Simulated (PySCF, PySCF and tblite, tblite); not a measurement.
**C₅H₁₀OS: a path driven as pyramidal inversion, and NMR exchange**

How fast is pyramidal inversion in C₅H₁₀OS (`C=C[S@](=O)C(C)C`), and when do the exchanging lines merge?

Computed with tblite 0.8.0 (tight binding) and PySCF 2.14.0 (DFT, with response routines of our own); each step states its level. Atoms count from 0 throughout.

### 1 The molecule as given

17 atoms, charge 0, multiplicity 1; geometry from: force field or distance geometry start.

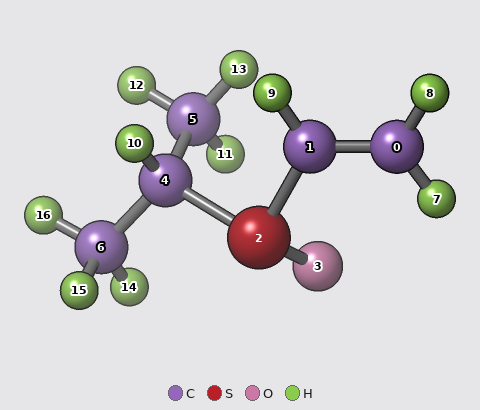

The starting geometry (carbon purple, sulfur red, oxygen pink, hydrogen green), atoms numbered.

### 2 GFN2-xTB relaxation, start minimum

The job: settings as JSON, then the geometry in Å.

```
{"job": {"xc": "GFN2-xTB", "basis": "xTB", "kind": "relax"}, "charge": 0, "multiplicity": 1}
C      3.015500     0.533700     0.059700
C      1.805000     0.365700     0.623800
S      0.776200    -0.980800     0.071300
O      0.971800    -1.086400    -1.421700
C     -0.867200    -0.201500     0.381600
C     -1.125300     0.974600    -0.567500
C     -1.952100    -1.256500     0.211100
H      3.359100    -0.094100    -0.746500
H      3.671900     1.331100     0.384800
H      1.501200     1.018600     1.444900
H     -0.872800     0.147600     1.411200
H     -1.115100     0.660100    -1.613400
H     -2.102500     1.427100    -0.349400
H     -0.362600     1.759500    -0.448300
H     -1.979500    -1.654900    -0.801600
H     -1.791800    -2.096800     0.913300
H     -2.938700    -0.835000     0.436800
```

Launch:

```console
OMP_NUM_THREADS=1 python ens_run.py task.json out
```

The driver reads the study from task.json and runs its stages one after another.

Standard output:

```text
step      E/eV     max force
  0    -627.27469    2.043
  1    -627.37358    1.452
  2    -627.39603    0.512
  3    -627.40320    0.285
  4    -627.40856    0.210
  5    -627.41455    0.218
  6    -627.41821    0.169
  7    -627.42070    0.151
  8    -627.42290    0.120
  9    -627.42530    0.124
 10    -627.42733    0.119
 11    -627.42883    0.085
 12    -627.43019    0.105
 13    -627.43193    0.125
 14    -627.43414    0.141
 15    -627.43641    0.129
 16    -627.43828    0.117
 17    -627.43987    0.120
 18    -627.44152    0.126
 19    -627.44317    0.102
 20    -627.44460    0.115
 21    -627.44595    0.124
 22    -627.44768    0.127
 23    -627.45032    0.147
 24    -627.45396    0.171
 25    -627.45816    0.183
 26    -627.46246    0.162
 27    -627.46669    0.177
 28    -627.47165    0.176
 29    -627.47758    0.193
 30    -627.48276    0.165
 31    -627.48650    0.196
 32    -627.48818    0.386
 33    -627.49148    0.185
 34    -627.49414    0.126
 35    -627.49842    0.114
 36    -627.50288    0.212
 37    -627.50849    0.230
 38    -627.51201    0.155
 39    -627.51414    0.091
 40    -627.51566    0.127
 41    -627.51708    0.151
 42    -627.51830    0.094
 43    -627.51934    0.107
 44    -627.52012    0.074
 45    -627.52081    0.062
 46    -627.52131    0.052
 47    -627.52175    0.071
 48    -627.52220    0.072
 49    -627.52262    0.053
 50    -627.52288    0.038
 51    -627.52304    0.035
 52    -627.52320    0.042
 53    -627.52340    0.048
 54    -627.52355    0.033
 55    -627.52361    0.015
 56    -627.52364    0.014
 57    -627.52368    0.020
 58    -627.52373    0.024
 59    -627.52376    0.016
 60    -627.52379    0.013
 61    -627.52381    0.013
 62    -627.52385    0.024
 63    -627.52392    0.035
 64    -627.52401    0.036
 65    -627.52411    0.025
 66    -627.52419    0.026
 67    -627.52426    0.025
 68    -627.52434    0.030
 69    -627.52441    0.023
 70    -627.52445    0.013
 71    -627.52447    0.011
 72    -627.52449    0.013
 73    -627.52451    0.012
 74    -627.52452    0.010
 75    -627.52454    0.009
 76    -627.52455    0.012
 77    -627.52458    0.013
 78    -627.52460    0.012
 79    -627.52463    0.010
 80    -627.52464    0.009
 81    -627.52465    0.007
 82    -627.52466    0.006
 83    -627.52467    0.005
 84    -627.52467    0.004
 85    -627.52467    0.005
 86    -627.52468    0.004
 87    -627.52468    0.004
 88    -627.52468    0.004
 89    -627.52468    0.004
 90    -627.52468    0.004
 91    -627.52469    0.004
 92    -627.52469    0.004
 93    -627.52469    0.003
 94    -627.52469    0.004
 95    -627.52470    0.004
 96    -627.52470    0.002
```

Gain 0.250 eV; displacement 0.40 Å root mean square.

### 3 Relaxed scan, inversion

The job: settings as JSON, then the geometry in Å.

```
{"job": {"xc": "GFN2-xTB", "basis": "xTB", "coordinate": [["t", [4, 1, 3, 2], 0.3333333333333333], ["t", [1, 3, 4, 2], 0.3333333333333333], ["t", [3, 4, 1, 2], 0.3333333333333333]], "kind": "drive"}, "charge": 0, "multiplicity": 1}
C      2.650291     0.757458    -0.097163
C      1.822412     0.206404     0.763172
S      0.744669    -1.160748     0.251782
O      0.950952    -1.328438    -1.187555
C     -0.854324    -0.183804     0.433759
C     -0.863013     0.943229    -0.575281
C     -1.975288    -1.180682     0.198338
H      2.650062     0.410374    -1.119213
H      3.333921     1.550229     0.157010
H      1.747612     0.458128     1.808069
H     -0.863907     0.179574     1.462378
H     -0.577449     0.545149    -1.548696
H     -1.856487     1.380002    -0.657832
H     -0.158621     1.726045    -0.301328
H     -1.881380    -1.603608    -0.799834
H     -1.929678    -1.991134     0.922827
H     -2.946771    -0.696147     0.279654
```

Standard output:

```text
point  coordinate     E/eV
  0    -37.800     -627.39858
  1    -29.300     -627.01410
  2    -19.400     -626.42637
  3     -7.800     -625.69001
  4     19.300     -626.37068
  5     29.100     -626.94523
  6     37.500     -627.31850
  7     44.300     -627.44860
```

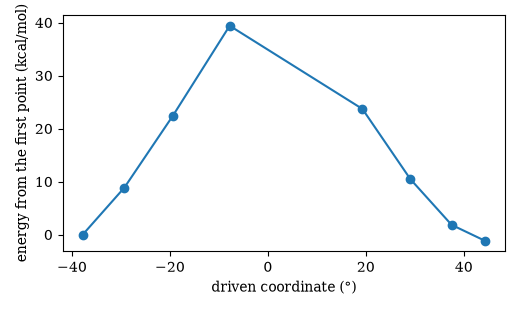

Energy along the scan.

### 4 Nudged elastic band, leg 1

The job, as its differences from that of step 3:

```diff
@@ -1,2 +1,2 @@
-{"job": {"xc": "GFN2-xTB", "basis": "xTB", "coordinate": [["t", [4, 1, 3, 2], 0.3333333333333333], ["t", [1, 3, 4, 2], 0.3333333333333333], ["t", [3, 4, 1, 2], 0.3333333333333333]], "kind": "drive"}, "charge": 0, "multiplicity": 1}
+{"job": {"xc": "GFN2-xTB", "basis": "xTB", "kind": "neb"}, "charge": 0, "multiplicity": 1}
 C      2.650291     0.757458    -0.097163
```

Standard output:

```text
image   E - E0 / eV
  0       0.0000
  1       0.8166
  2      17.5222
  3       0.5260
  4       0.1022
  5       0.0556
  6       0.0288
```

The run did not converge, so its numbers are no properties of the molecule.

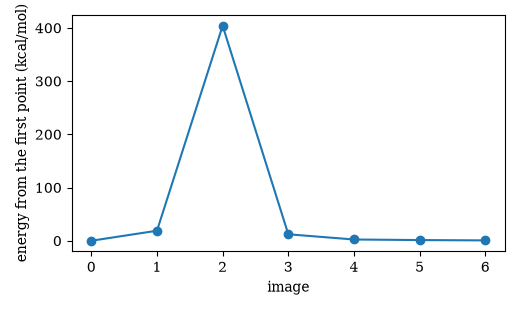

Energy along the band.

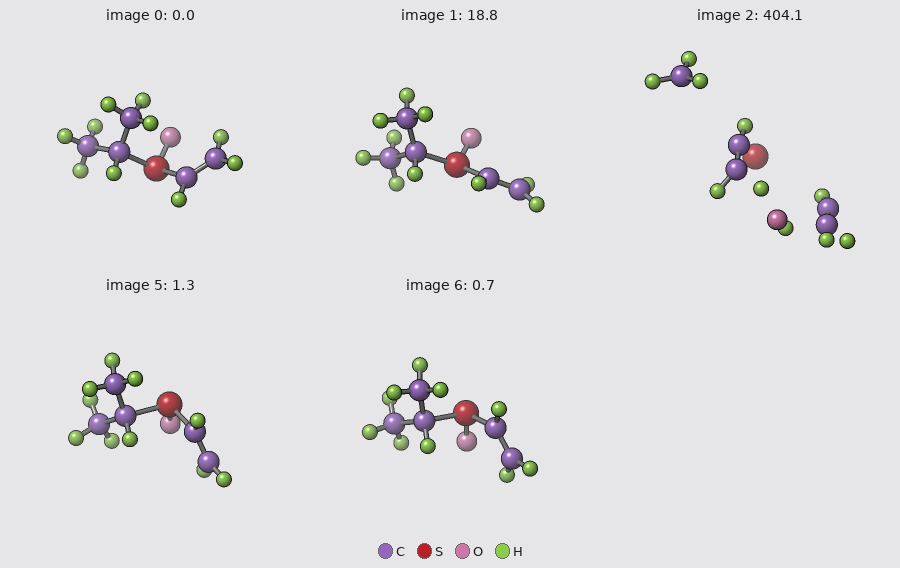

Images along the band, with energies in kcal/mol.

### 5 Saddle search, leg 1

The job: settings as JSON, then the geometry in Å.

```
{"job": {"xc": "GFN2-xTB", "basis": "xTB", "kind": "saddle"}, "charge": 0, "multiplicity": 1}
C      3.333148     0.357157     0.147411
C      2.068617     0.475338     0.524308
S      0.750229    -0.507551    -0.109803
O      1.020276    -1.518222    -1.160640
C     -1.050463     0.010191     0.286896
C     -1.589378     1.129114    -0.577615
C     -1.824610    -1.276966     0.167763
H      3.596539    -0.198913    -0.734658
H      4.135631     0.754845     0.743460
H      1.705807     1.015380     1.379531
H     -0.902919     0.324070     1.318642
H     -1.632035     0.813308    -1.618288
H     -2.597513     1.396669    -0.259696
H     -0.960487     2.014472    -0.506543
H     -1.787630    -1.638391    -0.858322
H     -1.400798    -2.041452     0.813798
H     -2.864412    -1.109049     0.443756
```

Standard output:

```text
step      E/eV     max force
  0    -625.69001   3.9244
  1    -625.37752   2.6447
  2    -625.30208   1.3295
  3    -625.33135   0.4886
  4    -625.35359   0.4700
  5    -625.36694   0.2375
  6    -625.37814   0.1498
  7    -625.38277   0.1652
  8    -625.38593   0.1299
  9    -625.38806   0.1529
 10    -625.38975   0.0807
 11    -625.39120   0.0624
 12    -625.39152   0.0287
 13    -625.39153   0.0678
 14    -625.39165   0.0217
 15    -625.39165   0.0384
 16    -625.39170   0.0010
lowest wavenumbers (cm-1): -793.0 33.3 102.8 134.4 171.4 180.1
```

Point group Cs; 1 imaginary mode, 793i cm⁻¹, carried by S2, C1, O3. It was not shown to link both ends.

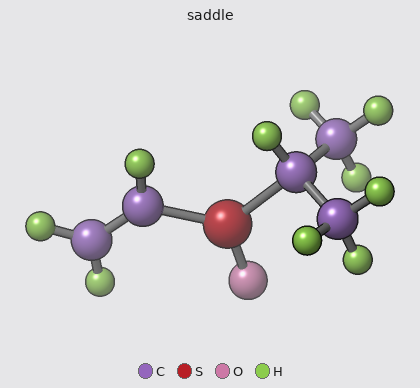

The saddle point.

### 6 Shieldings, start: PBE0/pcSseg-1

The job: settings as JSON, then the geometry in Å.

```
{"job": {"kind": "nmr", "xc": "PBE0", "basis": "pcSseg-1", "pop": false}, "charge": 0, "multiplicity": 1}
C      2.650291     0.757458    -0.097163
C      1.822412     0.206404     0.763172
S      0.744669    -1.160748     0.251782
O      0.950952    -1.328438    -1.187555
C     -0.854324    -0.183804     0.433759
C     -0.863013     0.943229    -0.575281
C     -1.975288    -1.180682     0.198338
H      2.650062     0.410374    -1.119213
H      3.333921     1.550229     0.157010
H      1.747612     0.458128     1.808069
H     -0.863907     0.179574     1.462378
H     -0.577449     0.545149    -1.548696
H     -1.856487     1.380002    -0.657832
H     -0.158621     1.726045    -0.301328
H     -1.881380    -1.603608    -0.799834
H     -1.929678    -1.991134     0.922827
H     -2.946771    -0.696147     0.279654
```

Standard output:

```text
coarse grid: 14344 points
cycle   1  E = -669.1610631958  dE =  1.016e+00  |g| = 9.087e-01  |ddm| = 3.737e+00
cycle   2  E = -668.4333339735  dE =  7.277e-01  |g| = 2.080e+00  |ddm| = 3.745e+00
cycle   3  E = -669.3116022468  dE = -8.783e-01  |g| = 2.501e-01  |ddm| = 3.185e+00
cycle   4  E = -669.3249456690  dE = -1.334e-02  |g| = 1.064e-01  |ddm| = 3.469e-01
cycle   5  E = -669.3275895459  dE = -2.644e-03  |g| = 2.743e-02  |ddm| = 1.191e-01
cycle   6  E = -669.3277531599  dE = -1.636e-04  |g| = 8.120e-03  |ddm| = 2.614e-02
cycle   7  E = -669.3277689326  dE = -1.577e-05  |g| = 2.294e-03  |ddm| = 9.308e-03
cycle   8  E = -669.3277702252  dE = -1.293e-06  |g| = 6.563e-04  |ddm| = 3.229e-03
final grid: 132720 points
cycle   9  E = -669.3834214135  dE = -3.060e-05  |g| = 1.107e-02  |ddm| = 3.052e-02
cycle  10  E = -669.3833812269  dE =  4.019e-05  |g| = 1.752e-02  |ddm| = 2.768e-02
cycle  11  E = -669.3834478605  dE = -6.663e-05  |g| = 3.373e-03  |ddm| = 2.041e-02
cycle  12  E = -669.3834501567  dE = -2.296e-06  |g| = 2.972e-04  |ddm| = 3.196e-03
cycle  13  E = -669.3834501747  dE = -1.805e-08  |g| = 1.595e-04  |ddm| = 4.974e-04
cycle  14  E = -669.3834501808  dE = -6.092e-09  |g| = 4.315e-05  |ddm| = 1.581e-04
cycle  15  E = -669.3834501813  dE = -4.352e-10  |g| = 1.287e-05  |ddm| = 4.962e-05
converged SCF energy = -669.3834501813

GIAO shielding tensors (ppm)
atom      isotropic    diamagn.    paramagn.     s11        s22        s33       span
  0 C       60.006     254.070    -194.065    -66.119     53.039    193.097    259.216
  1 C       32.893     265.162    -232.269    -74.447     49.703    123.423    197.870
  2 S      190.889    1054.799    -863.910     92.560    138.081    342.027    249.467
  3 O      329.146     399.308     -70.162    114.650    363.987    508.801    394.151
  4 C      130.355     254.744    -124.389    112.052    117.708    161.306     49.254
  5 C      176.764     249.953     -73.189    159.012    174.917    196.362     37.350
  6 C      167.437     247.433     -79.996    147.469    166.001    188.840     41.371
  7 H       25.315      31.449      -6.134     21.243     23.852     30.849      9.606
  8 H       25.269      28.672      -3.402     21.946     25.283     28.579      6.633
  9 H       25.256      32.965      -7.709     22.672     25.015     28.080      5.409
 10 H       29.569      34.435      -4.867     25.743     28.664     34.299      8.556
 11 H       29.937      32.035      -2.098     25.470     30.247     34.094      8.624
 12 H       31.056      31.230      -0.175     25.976     29.177     38.014     12.038
 13 H       30.608      32.570      -1.962     24.535     30.060     37.228     12.693
 14 H       30.220      30.144       0.076     26.109     29.513     35.038      8.929
 15 H       30.326      29.678       0.648     25.706     27.707     37.565     11.859
 16 H       30.435      29.316       1.119     25.605     28.264     37.435     11.830
```

It took 18 s on 1 thread of Arm Neoverse V2, shared host; peak memory 0.81 GiB.

Key values: HOMO -6.68 eV, LUMO -0.45 eV; dipole 3.42 D.

### 7 Shieldings, saddle of leg 1: PBE0/pcSseg-1

The job: settings as JSON, then the geometry in Å.

```
{"job": {"kind": "nmr", "xc": "PBE0", "basis": "pcSseg-1", "pop": false}, "charge": 0, "multiplicity": 1}
C      3.357410     0.147780     0.271098
C      2.088320     0.298956     0.628797
S      0.726840    -0.155106    -0.358220
O      0.913614    -0.761436    -1.709039
C     -1.034879     0.108097     0.255480
C     -1.717522     1.056454    -0.701627
C     -1.698987    -1.245849     0.340839
H      3.617514    -0.277714    -0.680084
H      4.151918     0.449063     0.928114
H      1.727556     0.711462     1.552707
H     -0.863490     0.552786     1.234696
H     -1.688297     0.641960    -1.707139
H     -2.757777     1.195359    -0.412022
H     -1.222660     2.024432    -0.711128
H     -1.670195    -1.727307    -0.634386
H     -1.190627    -1.885183     1.058322
H     -2.738739    -1.133753     0.643593
```

Standard output:

```text
coarse grid: 14344 points
cycle   1  E = -669.0925574965  dE =  1.064e+00  |g| = 9.130e-01  |ddm| = 3.725e+00
cycle   2  E = -668.2978078568  dE =  7.947e-01  |g| = 2.132e+00  |ddm| = 3.754e+00
cycle   3  E = -669.2486118053  dE = -9.508e-01  |g| = 2.622e-01  |ddm| = 3.158e+00
cycle   4  E = -669.2626573315  dE = -1.405e-02  |g| = 1.317e-01  |ddm| = 4.104e-01
cycle   5  E = -669.2666305128  dE = -3.973e-03  |g| = 4.549e-02  |ddm| = 1.747e-01
cycle   6  E = -669.2671881871  dE = -5.577e-04  |g| = 7.978e-03  |ddm| = 5.375e-02
cycle   7  E = -669.2672034514  dE = -1.526e-05  |g| = 2.772e-03  |ddm| = 9.211e-03
cycle   8  E = -669.2672052645  dE = -1.813e-06  |g| = 6.534e-04  |ddm| = 3.400e-03
final grid: 132720 points
cycle   9  E = -669.3228296407  dE = -2.449e-05  |g| = 1.184e-02  |ddm| = 2.766e-02
cycle  10  E = -669.3227747132  dE =  5.493e-05  |g| = 1.952e-02  |ddm| = 3.109e-02
cycle  11  E = -669.3228608496  dE = -8.614e-05  |g| = 3.296e-03  |ddm| = 2.307e-02
cycle  12  E = -669.3228629957  dE = -2.146e-06  |g| = 3.177e-04  |ddm| = 3.087e-03
cycle  13  E = -669.3228630147  dE = -1.904e-08  |g| = 2.035e-04  |ddm| = 5.582e-04
cycle  14  E = -669.3228630245  dE = -9.818e-09  |g| = 4.565e-05  |ddm| = 2.012e-04
cycle  15  E = -669.3228630250  dE = -5.039e-10  |g| = 1.395e-05  |ddm| = 5.766e-05
converged SCF energy = -669.3228630250

GIAO shielding tensors (ppm)
atom      isotropic    diamagn.    paramagn.     s11        s22        s33       span
  0 C       91.171     251.215    -160.043     -3.464     95.753    181.225    184.689
  1 C       49.828     264.250    -214.423    -40.749     83.407    106.825    147.575
  2 S      238.124    1059.250    -821.126    103.988    191.358    419.025    315.037
  3 O      373.140     400.213     -27.073    148.670    271.115    699.634    550.965
  4 C      109.883     251.877    -141.994     74.889     94.319    160.441     85.552
  5 C      162.142     248.849     -86.706    134.739    165.387    186.300     51.561
  6 C      162.103     248.853     -86.750    134.666    165.373    186.271     51.605
  7 H       26.888      30.569      -3.682     24.408     24.442     31.814      7.407
  8 H       26.663      27.881      -1.219     23.666     25.609     30.712      7.046
  9 H       26.063      33.319      -7.256     23.908     25.093     29.189      5.281
 10 H       28.219      33.786      -5.567     26.435     26.713     31.510      5.076
 11 H       29.279      30.498      -1.218     26.047     28.835     32.956      6.910
 12 H       30.320      29.493       0.826     25.504     28.375     37.080     11.576
 13 H       29.860      30.266      -0.407     25.485     28.005     36.088     10.603
 14 H       29.280      30.499      -1.219     26.052     28.830     32.960      6.909
 15 H       29.860      30.271      -0.411     25.487     28.012     36.081     10.594
 16 H       30.320      29.496       0.824     25.502     28.374     37.083     11.581
```

Run time: 23 s. Hardware: 1 thread of Arm Neoverse V2, shared host; peak memory 0.79 GiB.

In short: HOMO -5.04 eV, LUMO -0.58 eV; dipole 4.69 D.

The fields below are evaluated on a grid from the run's orbitals.

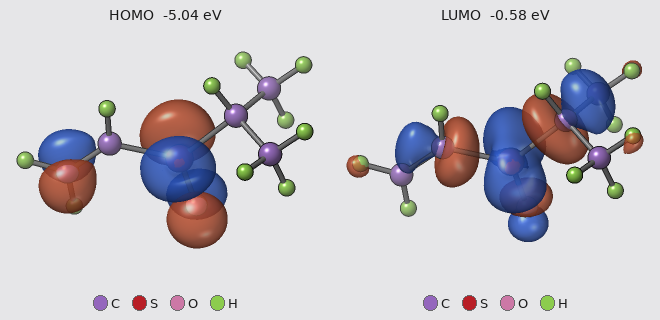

Frontier orbitals at PBE0/pcSseg-1; each surface holds 70 % of the orbital's density, blue and red mark the sign.

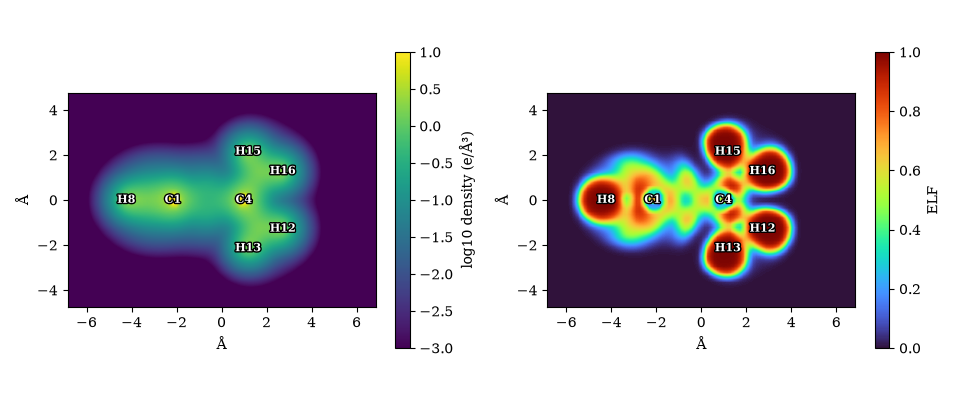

Density (left) and ELF (right) in a plane through or near 7 of the atoms.

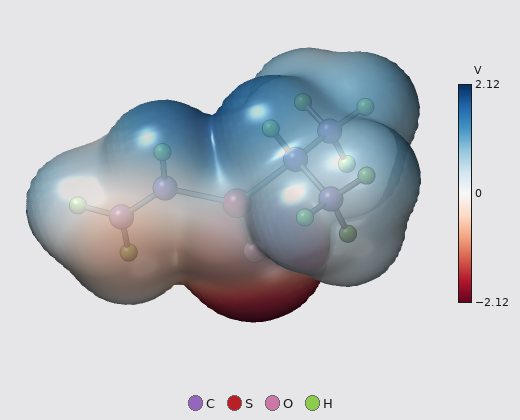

The potential that a unit positive charge feels on the 0.002 e/bohr³ surface, from -2.12 V near O3 to 1.57 V near H10.

### 8 Shieldings, end: PBE0/pcSseg-1

The job: settings as JSON, then the geometry in Å.

```
{"job": {"kind": "nmr", "xc": "PBE0", "basis": "pcSseg-1", "pop": false}, "charge": 0, "multiplicity": 1}
C      2.798198     0.289554     0.586895
C      1.796274     0.779793    -0.108898
S      0.712808    -0.338558    -1.044192
O      1.236838    -1.685296    -0.809921
C     -0.746180    -0.148730     0.134328
C     -1.437922     1.167000    -0.160107
C     -1.641668    -1.349980    -0.098463
H      2.945573    -0.779754     0.607779
H      3.489511     0.896903     1.146743
H      1.569135     1.826082    -0.222093
H     -0.335869    -0.171460     1.145943
H     -1.710240     1.219316    -1.212446
H     -2.347301     1.254013     0.432266
H     -0.799820     2.014724     0.076347
H     -2.099439    -1.297454    -1.084485
H     -1.050412    -2.261732    -0.041031
H     -2.429441    -1.395994     0.651220
```

Standard output:

```text
coarse grid: 14344 points
cycle   1  E = -669.1600503183  dE =  1.009e+00  |g| = 9.082e-01  |ddm| = 3.731e+00
cycle   2  E = -668.4337466092  dE =  7.263e-01  |g| = 2.078e+00  |ddm| = 3.833e+00
cycle   3  E = -669.3091147258  dE = -8.754e-01  |g| = 2.584e-01  |ddm| = 3.264e+00
cycle   4  E = -669.3236298539  dE = -1.452e-02  |g| = 1.043e-01  |ddm| = 3.546e-01
cycle   5  E = -669.3261651795  dE = -2.535e-03  |g| = 2.780e-02  |ddm| = 1.152e-01
cycle   6  E = -669.3263358087  dE = -1.706e-04  |g| = 7.756e-03  |ddm| = 2.637e-02
cycle   7  E = -669.3263499342  dE = -1.413e-05  |g| = 2.443e-03  |ddm| = 8.937e-03
cycle   8  E = -669.3263514473  dE = -1.513e-06  |g| = 5.846e-04  |ddm| = 3.440e-03
final grid: 132720 points
cycle   9  E = -669.3816346007  dE = -2.976e-05  |g| = 1.105e-02  |ddm| = 2.986e-02
cycle  10  E = -669.3815914159  dE =  4.318e-05  |g| = 1.789e-02  |ddm| = 2.824e-02
cycle  11  E = -669.3816607646  dE = -6.935e-05  |g| = 3.389e-03  |ddm| = 2.108e-02
cycle  12  E = -669.3816630811  dE = -2.316e-06  |g| = 2.826e-04  |ddm| = 3.175e-03
cycle  13  E = -669.3816630972  dE = -1.610e-08  |g| = 1.606e-04  |ddm| = 5.034e-04
cycle  14  E = -669.3816631034  dE = -6.166e-09  |g| = 3.993e-05  |ddm| = 1.582e-04
cycle  15  E = -669.3816631038  dE = -3.806e-10  |g| = 1.261e-05  |ddm| = 5.089e-05
converged SCF energy = -669.3816631038

GIAO shielding tensors (ppm)
atom      isotropic    diamagn.    paramagn.     s11        s22        s33       span
  0 C       62.564     253.702    -191.138    -62.393     55.899    194.185    256.578
  1 C       31.420     264.796    -233.375    -84.928     49.656    129.533    214.461
  2 S      174.799    1054.935    -880.136     19.291    143.539    361.566    342.275
  3 O      303.622     398.157     -94.535     87.340    338.501    485.025    397.685
  4 C      118.599     253.948    -135.349     95.477     98.225    162.096     66.619
  5 C      169.182     249.446     -80.263    158.693    161.682    187.172     28.479
  6 C      168.259     248.016     -79.757    158.241    161.300    185.236     26.994
  7 H       25.072      31.480      -6.408     21.493     23.438     30.284      8.791
  8 H       25.316      28.712      -3.396     22.166     25.081     28.701      6.536
  9 H       24.576      33.015      -8.438     21.583     23.825     28.322      6.739
 10 H       29.305      34.929      -5.624     27.008     28.927     31.981      4.973
 11 H       30.764      30.898      -0.133     27.241     28.954     36.098      8.857
 12 H       30.393      30.124       0.269     25.924     27.879     37.375     11.451
 13 H       30.572      31.770      -1.198     25.056     29.773     36.887     11.831
 14 H       30.990      30.457       0.533     27.483     28.567     36.920      9.437
 15 H       29.408      30.616      -1.207     23.863     29.516     34.846     10.982
 16 H       30.484      29.704       0.780     26.285     27.632     37.536     11.251
```

Run time: 17 s. Hardware: 1 thread of Arm Neoverse V2, shared host; peak memory 0.77 GiB.

In short: HOMO -6.65 eV, LUMO -0.49 eV; dipole 3.56 D.

(Part 1 of 2 ends here.)
